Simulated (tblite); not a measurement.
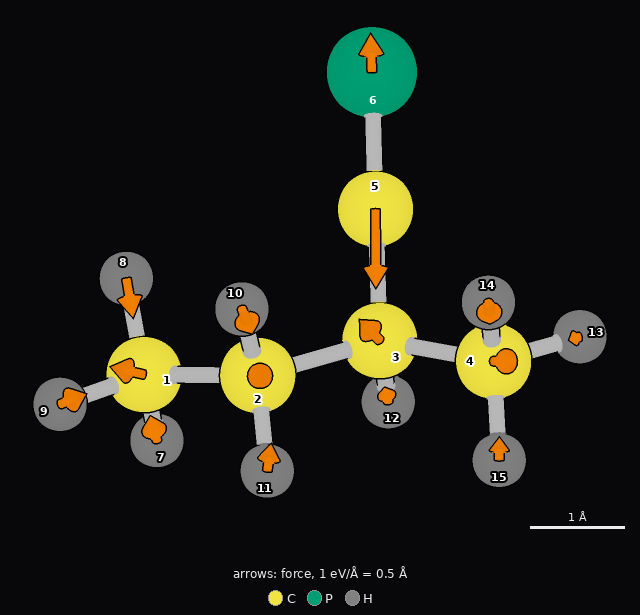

Starting geometry of C$_{5}$H$_{9}$P with the computed forces as orange arrows. Style: ball-and-stick. Shown at a tilt.

Computed with tblite 0.8.0, GFN2-xTB geometry optimisation, gas phase. 

Q: Is this structure relaxed? If not, where do the atoms go?

A: It isn't relaxed: the largest force vector, on C5, is 1.79 eV/Å. The final displacements follow the starting forces only in part (cosine between the two patterns 0.41). The largest move after the best rigid fit is that of H9, 0.074 Å. By element the largest moves are H 0.074 Å, P 0.071 Å, C 0.055 Å. Some distances before and after: C2–H10 1.127 → 1.093 Å, C1–H8 1.119 → 1.088 Å, C3–C5 1.475 → 1.446 Å, C1–H7 1.114 → 1.089 Å. Over 33 geometry steps the energy falls by 2.70 kcal/mol.

The GFN2-xTB geometry optimisation behind this (15 atoms in its input) took 0.17 s of wall time on one thread of Arm Neoverse V1, with a peak memory of 0.18 GiB. The host was shared with other jobs.
